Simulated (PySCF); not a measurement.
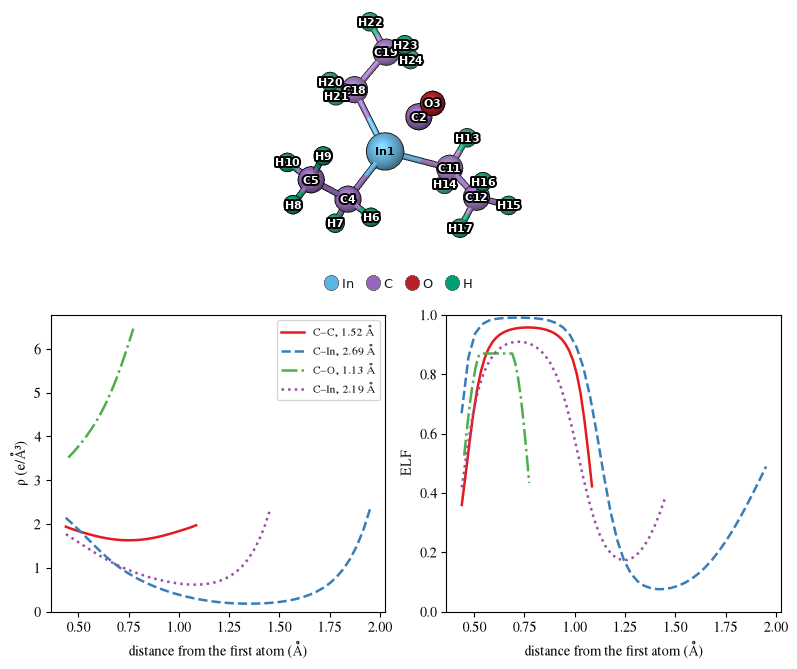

Figure 1: C6H15In···CO (In(CO)Et3). Electron density and electron localisation function along straight lines between neighbouring atoms. The curves leave out the atomic cores. The structure is drawn too.

Geometry: PBE0-D3(BJ)/def2-SVP; core potentials replace the inner electrons of In.

Level of theory: PySCF, B3LYP/def2-SVPD, SCF density, gas phase, scalar-relativistic core potentials on the heavy atoms.

Input

```
{"job": {"kind": "uv", "xc": "B3LYP", "basis": "def2-SVPD", "ip": false, "nstates": 10}, "charge": 0, "multiplicity": 1}
In     0.007758     0.022129    -0.515976
C     -0.052669     0.028582     2.175088
O     -0.040119     0.050255     3.300016
C      2.185358     0.288877    -0.520698
C      2.966758    -0.914231    -0.006766
H      2.421178     1.193481     0.065071
H      2.477839     0.526072    -1.558320
H      4.059168    -0.751016    -0.027220
H      2.705490    -1.165000     1.035650
H      2.767363    -1.819540    -0.603095
C     -1.311765     1.769832    -0.637943
C     -0.802900     3.000237     0.103650
H     -2.309862     1.473975    -0.274019
H     -1.441517     1.995780    -1.710649
H     -1.483726     3.864876     0.007264
H     -0.684495     2.815192     1.185219
H      0.182647     3.326598    -0.266786
C     -0.836487    -1.999265    -0.616453
C     -2.215890    -2.138533     0.015909
H     -0.116404    -2.694649    -0.153403
H     -0.873886    -2.279467    -1.683610
H     -2.616715    -3.165060    -0.062466
H     -2.208646    -1.887139     1.090552
H     -2.954683    -1.469960    -0.455528
```

Command:

```sh
OMP_NUM_THREADS=1 python probes_run.py task.json out
```

What can be read from the curves?

Answer. C–C (1.52 Å): ρ at the midpoint is about 1.6 e/Å³; the ELF peaks at about 0.95 between the atoms; a shared electron pair.
C2···In1 (2.69 Å): the density falls to about 0.18 e/Å³ on the way; the ELF dips to about 0.10 between them.
C–O (1.13 Å): the density is about 4.2 e/Å³ at the midpoint; the ELF peaks at about 0.85 between the atoms; a short, multiple covalent bond.
C–In (2.19 Å): ρ at the midpoint is about 0.62 e/Å³; the ELF peaks at about 0.90 in the valence shell of C, 0.7 Å from its nucleus, and drops to about 0.15 between the two atoms.

Timing: the TDDFT B3LYP/def2-SVPD run behind this (24 atoms in its input) took 4.6 min of wall time on one thread of AMD EPYC, with a peak memory of 1.5 GiB. The host was shared, so the time is rough.
